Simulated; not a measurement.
# Geometry relaxation of CH2NSi

System: CH2NSi, multiplicity 2.
Method: PBE0/def2-SVP, UKS.

Figures and captions count atoms from 1; the log counts them from 0 in places.

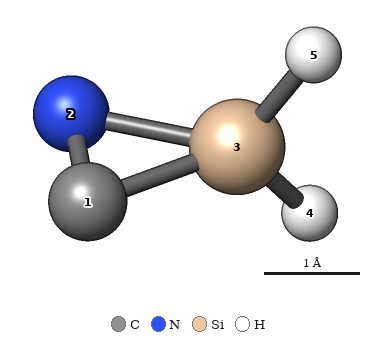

*The input geometry (ball-and-stick view, seen at a tilt; atoms are numbered from 1 in the order of the input).*

**The input**
```yaml
crystal:
  periodic: [false, false, false]
  atoms:
    - {symbol: C, position_ang: [0.513000, -0.815400, 0.333600]}
    - {symbol: N, position_ang: [-0.624100, -1.110900, -0.124500]}
    - {symbol: Si, position_ang: [-0.284400, 0.654600, -0.233900]}
    - {symbol: H, position_ang: [0.001700, 1.243400, -1.557500]}
    - {symbol: H, position_ang: [-0.987300, 1.572700, 0.684600]}
basis:
  gaussian:
    orbitals: def2-SVP
hamiltonian:
  xc: pbe0
relax: {}
magnetization:
  spin_polarized: true
  initial_magnetization: 1
```

Machine: 1 thread of Arm Neoverse V2, 24 GiB of memory available, shared host.

Run as:
```bash
dft run molecule.yaml --threads 1 --pin off --max-ram 3480MiB --events-out events.jsonl --progress --plain --runs-dir runs
```

**What the program printed**
```
The last accepted step is kept in runs//last_step.txt (removed where the run ends without a failure and the disk answers)
Functional definition: PBE0
  name "PBE0"
  parameter a = 0.25
  parameter kappa = 0.804
  parameter beta = 0.06672455060314922
  exchange = (1 - a)*pbe_x(kappa = kappa, mu = beta*pi^2/3) + a*exact_x
  correlation = pbe_c(beta = beta)
607 factors; integrals over basis functions are off by at most 2.8e-4 eV
mean field evaluation 1: about -10419.9081 eV, gradient 2.4e1 eV
mean field evaluation 2: about -10415.1357 eV, gradient 3.9e1 eV
mean field evaluation 4: about -10422.9050 eV, gradient 3.3e0 eV
mean field evaluation 8: about -10422.9859 eV, gradient 6.7e-2 eV
mean field evaluation 16: about -10422.9860 eV, gradient 1.0e-4 eV
mean field -10422.98600621 eV, -383.0376707746 hartree, gradient 2.9e-5 eV, S^2 0.758152; 0 other end points of the search recorded, 0 dependent functions left out
the calculation of the forces begins
reference -10422.98602542 eV, -383.0376714807 hartree; 15, 14 occupied and 41, 42 virtual orbitals, 607 factors
relax step   1: F+E_penalty+E_count = -10422.98600621 eV  Δ(F+E_penalty+E_count) = +0.000e0 eV  max|allowed force component| = 2.581e0 eV/Å  Δτ_max = 0.0000 Å  (31 SCF iters, accepted)
these checks for a lower state are left out or cut short: starts, cluster_reference, orbital_swaps, neighbouring_geometries, increment
607 factors; integrals over basis functions are off by at most 3.1e-4 eV
mean field -10423.12242733 eV, -383.0426841584 hartree, gradient 2.3e-5 eV, S^2 0.758836; 0 other end points of the search recorded, 0 dependent functions left out
the calculation of the forces begins
reference -10423.12244656 eV, -383.0426848649 hartree; 15, 14 occupied and 41, 42 virtual orbitals, 607 factors
relax step   2: F+E_penalty+E_count = -10423.12242733 eV  Δ(F+E_penalty+E_count) = -1.364e-1 eV  max|allowed force component| = 1.732e0 eV/Å  Δτ_max = 0.0354 Å  (36 SCF iters, accepted)
these checks for a lower state are left out or cut short: starts, cluster_reference, orbital_swaps, neighbouring_geometries, increment
607 factors; integrals over basis functions are off by at most 3.6e-4 eV
mean field evaluation 32: about -10423.2305 eV, gradient 1.4e-5 eV
mean field -10423.23046086 eV, -383.0466543173 hartree, gradient 1.5e-5 eV, S^2 0.759409; 0 other end points of the search recorded, 0 dependent functions left out
the calculation of the forces begins
reference -10423.23047997 eV, -383.0466550197 hartree; 15, 14 occupied and 41, 42 virtual orbitals, 607 factors
relax step   3: F+E_penalty+E_count = -10423.23046086 eV  Δ(F+E_penalty+E_count) = -1.080e-1 eV  max|allowed force component| = 4.463e-1 eV/Å  Δτ_max = 0.0665 Å  (36 SCF iters, accepted)
these checks for a lower state are left out or cut short: starts, cluster_reference, orbital_swaps, neighbouring_geometries, increment
607 factors; integrals over basis functions are off by at most 4.1e-4 eV
mean field -10423.25966741 eV, -383.0477276382 hartree, gradient 2.6e-5 eV, S^2 0.758805; 0 other end points of the search recorded, 0 dependent functions left out
the calculation of the forces begins
reference -10423.25968652 eV, -383.0477283406 hartree; 15, 14 occupied and 41, 42 virtual orbitals, 607 factors
relax step   4: F+E_penalty+E_count = -10423.25966741 eV  Δ(F+E_penalty+E_count) = -2.921e-2 eV  max|allowed force component| = 2.040e-1 eV/Å  Δτ_max = 0.0735 Å  (36 SCF iters, accepted)
these checks for a lower state are left out or cut short: starts, cluster_reference, orbital_swaps, neighbouring_geometries, increment
607 factors; integrals over basis functions are off by at most 4.7e-4 eV
mean field -10423.26780918 eV, -383.0480268425 hartree, gradient 1.3e-5 eV, S^2 0.757185; 0 other end points of the search recorded, 0 dependent functions left out
the calculation of the forces begins
reference -10423.26782885 eV, -383.0480275657 hartree; 15, 14 occupied and 41, 42 virtual orbitals, 607 factors
relax step   5: F+E_penalty+E_count = -10423.26780918 eV  Δ(F+E_penalty+E_count) = -8.142e-3 eV  max|allowed force component| = 3.097e-1 eV/Å  Δτ_max = 0.0860 Å  (34 SCF iters, accepted)
these checks for a lower state are left out or cut short: starts, cluster_reference, orbital_swaps, neighbouring_geometries, increment
607 factors; integrals over basis functions are off by at most 4.7e-4 eV
mean field -10423.26973660 eV, -383.0480976739 hartree, gradient 2.1e-5 eV, S^2 0.756764; 0 other end points of the search recorded, 0 dependent functions left out
the calculation of the forces begins
reference -10423.26975630 eV, -383.0480983981 hartree; 15, 14 occupied and 41, 42 virtual orbitals, 607 factors
relax step   6: F+E_penalty+E_count = -10423.26973660 eV  Δ(F+E_penalty+E_count) = -1.927e-3 eV  max|allowed force component| = 1.506e-1 eV/Å  Δτ_max = 0.0185 Å  (36 SCF iters, accepted)
these checks for a lower state are left out or cut short: starts, cluster_reference, orbital_swaps, neighbouring_geometries, increment
607 factors; integrals over basis functions are off by at most 4.6e-4 eV
mean field -10423.27085010 eV, -383.0481385945 hartree, gradient 2.4e-5 eV, S^2 0.756961; 0 other end points of the search recorded, 0 dependent functions left out
the calculation of the forces begins
reference -10423.27086971 eV, -383.0481393150 hartree; 15, 14 occupied and 41, 42 virtual orbitals, 607 factors
relax step   7: F+E_penalty+E_count = -10423.27085010 eV  Δ(F+E_penalty+E_count) = -1.114e-3 eV  max|allowed force component| = 2.709e-2 eV/Å  Δτ_max = 0.0192 Å  (34 SCF iters, accepted)
these checks for a lower state are left out or cut short: starts, cluster_reference, orbital_swaps, neighbouring_geometries, increment
607 factors; integrals over basis functions are off by at most 4.6e-4 eV
mean field evaluation 64: about -10423.2709 eV, gradient 3.6e-4 eV
mean field -10423.27089526 eV, -383.0481402540 hartree, gradient 7.5e-6 eV, S^2 0.756990; 0 other end points of the search recorded, 0 dependent functions left out
the calculation of the forces begins
reference -10423.27091486 eV, -383.0481409745 hartree; 15, 14 occupied and 41, 42 virtual orbitals, 607 factors
relax step   8: F+E_penalty+E_count = -10423.27089526 eV  Δ(F+E_penalty+E_count) = -4.516e-5 eV  max|allowed force component| = 1.069e-2 eV/Å  Δτ_max = 0.0031 Å  (30 SCF iters, accepted)
these checks for a lower state are left out or cut short: starts, cluster_reference, orbital_swaps, neighbouring_geometries, increment
607 factors; integrals over basis functions are off by at most 4.6e-4 eV
mean field -10423.27089671 eV, -383.0481403073 hartree, gradient 3.7e-5 eV, S^2 0.756993; 0 other end points of the search recorded, 0 dependent functions left out
the calculation of the forces begins
reference -10423.27091631 eV, -383.0481410278 hartree; 15, 14 occupied and 41, 42 virtual orbitals, 607 factors
relax step   9: F+E_penalty+E_count = -10423.27089671 eV  Δ(F+E_penalty+E_count) = -1.451e-6 eV  max|allowed force component| = 1.108e-2 eV/Å  Δτ_max = 0.0004 Å  (25 SCF iters, accepted)
these checks for a lower state are left out or cut short: starts, cluster_reference, orbital_swaps, neighbouring_geometries, increment
607 factors; integrals over basis functions are off by at most 4.6e-4 eV
mean field -10423.27089722 eV, -383.0481403259 hartree, gradient 2.1e-5 eV, S^2 0.756991; 0 other end points of the search recorded, 0 dependent functions left out
the calculation of the forces begins
reference -10423.27091682 eV, -383.0481410465 hartree; 15, 14 occupied and 41, 42 virtual orbitals, 607 factors
relax step  10: F+E_penalty+E_count = -10423.27089722 eV  Δ(F+E_penalty+E_count) = -5.073e-7 eV  max|allowed force component| = 3.513e-3 eV/Å  Δτ_max = 0.0003 Å  (24 SCF iters, accepted)
```

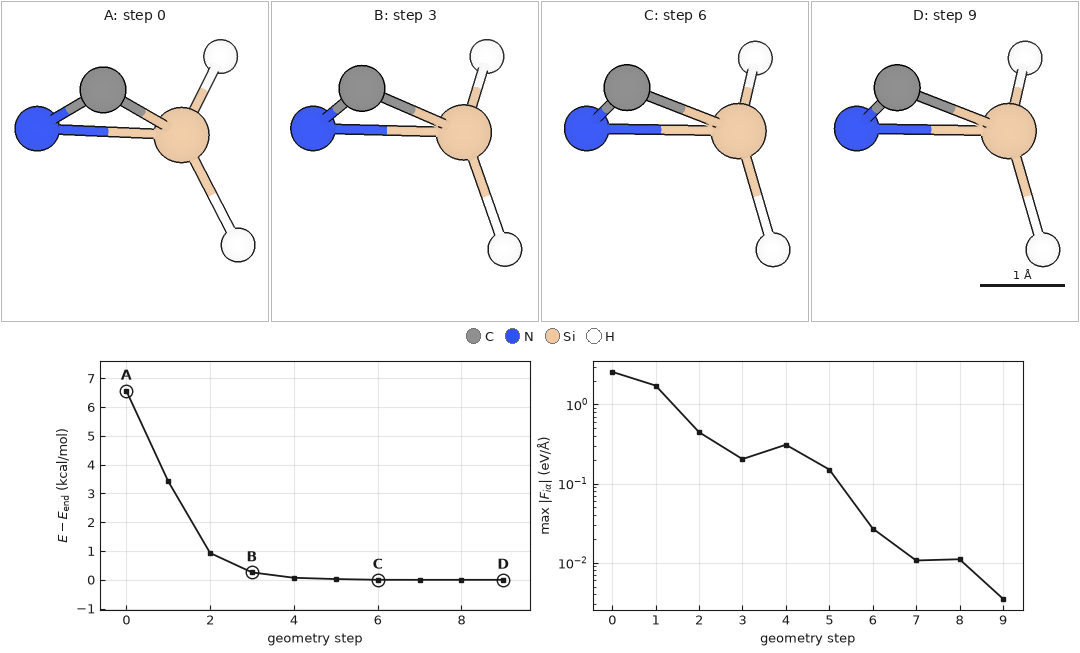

*Frames of the relaxation (ball-and-stick view, seen at a tilt) above the curves, on which the letters mark them (the first geometry is step 0 here and step 1 in the log).*

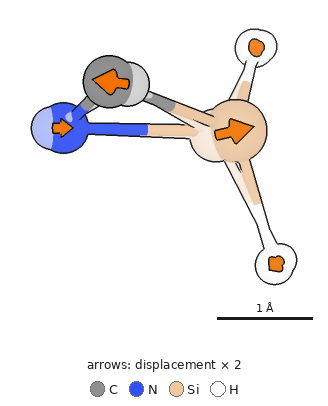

*Start (faint) and end (solid) with the displacements as orange arrows, magnified 2 times (ball-and-stick view, seen at a tilt). The two geometries are laid on each other by the best rigid fit.*

Over 9 geometry steps the energy falls by 6.57 kcal/mol. Largest force component: 2.6 eV/Å at the start, 0.0035 eV/Å at the end. Si3 moves most after the best rigid fit: 0.22 Å. By element the largest moves are Si 0.22 Å, C 0.21 Å, N 0.11 Å, H 0.10 Å. Distances before and after: C1–Si3 1.766 → 2.020 Å, N2–Si3 1.801 → 1.866 Å, C1–N2 1.261 → 1.203 Å, Si3–H4 1.477 → 1.483 Å. Among the angles that change: C1–N2–Si3 67.8° → 79.1°, N2–Si3–H4 118.8° → 108.0°, N2–C1–Si3 70.8° → 65.1°. (Atoms are counted from 1 in the order of the input.)

```
607 factors; integrals over basis functions are off by at most 4.6e-4 eV
mean field -10423.27089722 eV, -383.0481403259 hartree, gradient 2.1e-5 eV, S^2 0.756991; 1 other end points of the search recorded, 0 dependent functions left out
the calculation of the forces begins
reference -10423.27091682 eV, -383.0481410465 hartree; 15, 14 occupied and 41, 42 virtual orbitals, 607 factors
Total energy: -10423.27091682 eV, -383.0481410465 hartree
Atom 0 at     0.509963    -1.027187     0.363418 Å, force     0.003513    -0.000894     0.001678 eV/Å
Atom 1 at    -0.589031    -1.001964    -0.125036 Å, force    -0.003509    -0.002489    -0.001183 eV/Å
Atom 2 at    -0.132103     0.806216    -0.189002 Å, force    -0.000131     0.002086    -0.000342 eV/Å
Atom 3 at    -0.082227     1.216305    -1.613326 Å, force     0.000248     0.000587    -0.000500 eV/Å
Atom 4 at    -1.087701     1.551030     0.666246 Å, force    -0.000122     0.000710     0.000348 eV/Å
Dipole moment:    -0.071883     0.421270    -0.093566 e Å
```

**Trajectory as extended XYZ (Å, eV, eV/Å), 10 frames, from step=1 to step=10**
```
5
Properties=species:S:1:pos:R:3:forces:R:3 step=1 energy=-10422.98601
C     0.5130   -0.8154    0.3336   -1.1425  -2.5810  -0.1247
N    -0.6241   -1.1109   -0.1245    2.1313   0.2350   0.9054
Si   -0.2844    0.6546   -0.2339   -0.9298   2.3932  -0.7607
H     0.0017    1.2434   -1.5575    0.0106  -0.0367  -0.1012
H    -0.9873    1.5727    0.6846   -0.0696  -0.0106   0.0813
5
Properties=species:S:1:pos:R:3:forces:R:3 step=2 energy=-10423.12243
C     0.5091   -0.8504    0.3370   -0.2191  -1.5186   0.1264
N    -0.6108   -1.1033   -0.1198    0.8091  -0.0645   0.3664
Si   -0.2759    0.6762   -0.2333   -0.5474   1.7318  -0.4956
H    -0.0028    1.2448   -1.5721   -0.0133  -0.0770  -0.0168
H    -1.0007    1.5771    0.6904   -0.0293  -0.0718   0.0197
5
Properties=species:S:1:pos:R:3:forces:R:3 step=3 energy=-10423.23046
C     0.5131   -0.9158    0.3484   -0.2207  -0.4143  -0.0365
N    -0.6024   -1.0797   -0.1195    0.3444   0.0784   0.1403
Si   -0.2416    0.7290   -0.2260   -0.0497   0.4463  -0.0875
H    -0.0184    1.2368   -1.5991   -0.0565  -0.0487   0.0361
H    -1.0318    1.5741    0.6985   -0.0174  -0.0616  -0.0524
5
Properties=species:S:1:pos:R:3:forces:R:3 step=4 energy=-10423.25967
C     0.5108   -0.9640    0.3545   -0.1166  -0.1722  -0.0262
N    -0.5994   -1.0451   -0.1233    0.1567   0.0365   0.0638
Si   -0.1823    0.7672   -0.2054    0.0031   0.2040  -0.0287
H    -0.0491    1.2247   -1.6091   -0.0388  -0.0285   0.0346
H    -1.0612    1.5616    0.6855   -0.0044  -0.0398  -0.0434
5
Properties=species:S:1:pos:R:3:forces:R:3 step=5 energy=-10423.26781
C     0.5062   -1.0150    0.3599   -0.2576  -0.0632  -0.1043
N    -0.5960   -1.0041   -0.1278    0.3097  -0.0123   0.1384
Si   -0.1113    0.8087   -0.1802   -0.1636   0.0857  -0.0847
H    -0.0888    1.2106   -1.6112    0.0448  -0.0015   0.0503
H    -1.0912    1.5443    0.6615    0.0668  -0.0088   0.0004
5
Properties=species:S:1:pos:R:3:forces:R:3 step=6 energy=-10423.26974
C     0.5087   -1.0329    0.3637   -0.1262  -0.0024  -0.0553
N    -0.5900   -0.9990   -0.1259    0.1506   0.0140   0.0643
Si   -0.1160    0.8118   -0.1827   -0.1050   0.0180  -0.0489
H    -0.0907    1.2154   -1.6128    0.0314  -0.0119   0.0399
H    -1.0932    1.5491    0.6600    0.0491  -0.0177  -0.0001
5
Properties=species:S:1:pos:R:3:forces:R:3 step=7 energy=-10423.27085
C     0.5106   -1.0300    0.3641    0.0166   0.0028   0.0069
N    -0.5881   -1.0020   -0.1246   -0.0220  -0.0044  -0.0090
Si   -0.1328    0.8051   -0.1891   -0.0053   0.0271  -0.0063
H    -0.0829    1.2184   -1.6135    0.0013  -0.0114   0.0133
H    -1.0880    1.5530    0.6654    0.0093  -0.0141  -0.0048
5
Properties=species:S:1:pos:R:3:forces:R:3 step=8 energy=-10423.27089
C     0.5099   -1.0270    0.3633    0.0107   0.0006   0.0047
N    -0.5891   -1.0025   -0.1249   -0.0101   0.0053  -0.0053
Si   -0.1321    0.8064   -0.1890    0.0004  -0.0058   0.0010
H    -0.0821    1.2164   -1.6134   -0.0007   0.0000   0.0002
H    -1.0877    1.5511    0.6664   -0.0003  -0.0001  -0.0007
5
Properties=species:S:1:pos:R:3:forces:R:3 step=9 energy=-10423.27090
C     0.5101   -1.0273    0.3636   -0.0111   0.0012  -0.0052
N    -0.5890   -1.0022   -0.1251    0.0108   0.0002   0.0049
Si   -0.1324    0.8062   -0.1891    0.0006  -0.0016   0.0005
H    -0.0821    1.2165   -1.6134   -0.0003   0.0001   0.0003
H    -1.0876    1.5512    0.6664   -0.0001   0.0001  -0.0004
5
Properties=species:S:1:pos:R:3:forces:R:3 step=10 energy=-10423.27090
C     0.5100   -1.0272    0.3634    0.0035  -0.0009   0.0017
N    -0.5890   -1.0020   -0.1250   -0.0035  -0.0025  -0.0012
Si   -0.1321    0.8062   -0.1890   -0.0001   0.0021  -0.0003
H    -0.0822    1.2163   -1.6133    0.0002   0.0006  -0.0005
H    -1.0877    1.5510    0.6662   -0.0001   0.0007   0.0003
```

**Results in brief**

```json
{"quantity": "outcome", "value": "converged"}
{"quantity": "total energy", "value": "−383.048141 hartree"}
{"quantity": "basis functions", "value": "56"}
{"quantity": "largest force", "value": "0.004 eV/Å"}
{"quantity": "⟨S²⟩", "value": "0.757"}
{"quantity": "SCF solution under orbital rotations", "value": "stable"}
{"quantity": "dipole moment", "value": "2.10 D"}
{"quantity": "wall time", "value": "22 s"}
{"quantity": "peak memory", "value": "0.14 GiB"}
```
